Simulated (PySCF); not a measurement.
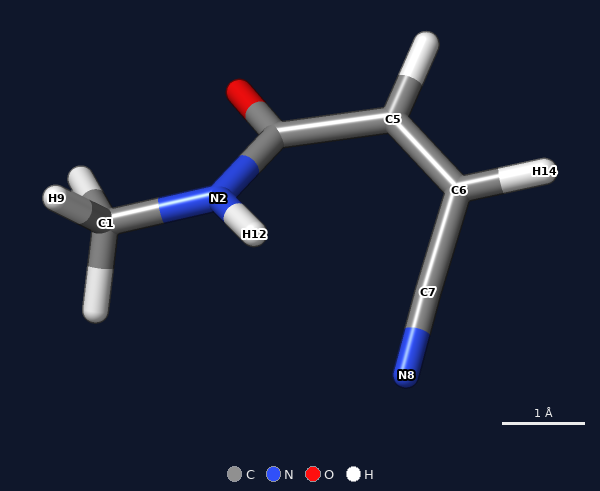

*The structure (stick view, seen at a tilt; atoms are numbered from 1 in the order of the input).*

Bond lengths as drawn: C–C 1.34 to 1.49 Å, C–H 1.08 to 1.09 Å, C–N 1.15 to 1.44 Å, C–O 1.22 Å and H–N 1.01 Å.

# Run report: C5H6N2O, excited-state calculation

System: C5H6N2O.
Method: TDDFT M06-2X/def2-SVPD, vertical, gas phase, core orbitals frozen in the response (PySCF 2.14.0).

The run did not end well. The geometry comes from this level: GFN2-xTB.

The input
```
{"job": {"kind": "uv", "xc": "M06-2X", "basis": "def2-SVPD", "nstates": 25, "ntriplets": 0, "tda": false, "scf": {"max_cycle": 8}}, "charge": 0, "multiplicity": 1}
C     -2.097797    -0.653593    -0.370753
N     -0.718863    -0.425405    -0.015414
C     -0.334071     0.634274     0.725356
O     -1.109168     1.443324     1.198081
C      1.130972     0.772900     0.969528
C      2.126851     0.424384     0.149968
C      1.973399    -0.224441    -1.090348
N      1.891387    -0.763257    -2.100654
H     -2.419521    -1.640975    -0.035793
H     -2.232609    -0.581036    -1.451379
H     -2.695377     0.111144     0.122594
H     -0.031026    -1.046674    -0.410546
H      1.357566     1.306403     1.882394
H      3.157580     0.642479     0.404801
```

The first line tells a small driver script what to run in PySCF; the rest is the geometry in Å.

Hardware: 1 CPU thread, shared host.

Run as:
```bash
OMP_NUM_THREADS=1 python <driver script> task.json out
```

Output
```
final grid: 121464 points
cycle   1  E = -378.2426209732  dE =  1.620e+00  |g| = 8.726e-01  |ddm| = 5.846e+00
cycle   2  E = -377.8584304276  dE =  3.842e-01  |g| = 1.667e+00  |ddm| = 3.691e+00
cycle   3  E = -378.4187864678  dE = -5.604e-01  |g| = 7.868e-02  |ddm| = 2.457e+00
cycle   4  E = -378.4196063951  dE = -8.199e-04  |g| = 6.551e-02  |ddm| = 2.108e-01
cycle   5  E = -378.4204869674  dE = -8.806e-04  |g| = 1.285e-02  |ddm| = 9.757e-02
cycle   6  E = -378.4205227547  dE = -3.579e-05  |g| = 7.956e-03  |ddm| = 3.464e-02
cycle   7  E = -378.4205368355  dE = -1.408e-05  |g| = 2.884e-03  |ddm| = 1.295e-02
cycle   8  E = -378.4205389848  dE = -2.149e-06  |g| = 1.066e-03  |ddm| = 5.973e-03
SCF not converged, last energy = -378.4205389848
```

What the run reported

| quantity | value |
| --- | --- |
| outcome | not converged |
| total energy | −378.420539 hartree |
| HOMO | −9.07 eV |
| LUMO | −1.59 eV |
| dipole moment | 2.17 D |
| wall time | 10 s |
| peak memory | 0.75 GiB |

Diagnosis

Some settings of this run were drawn to be unusual or wrong. The run did not converge. At least one of its steps failed, so the values that rest on that step are not results.

Hardware: one thread of AMD EPYC 9R45. The machine was shared with other jobs.
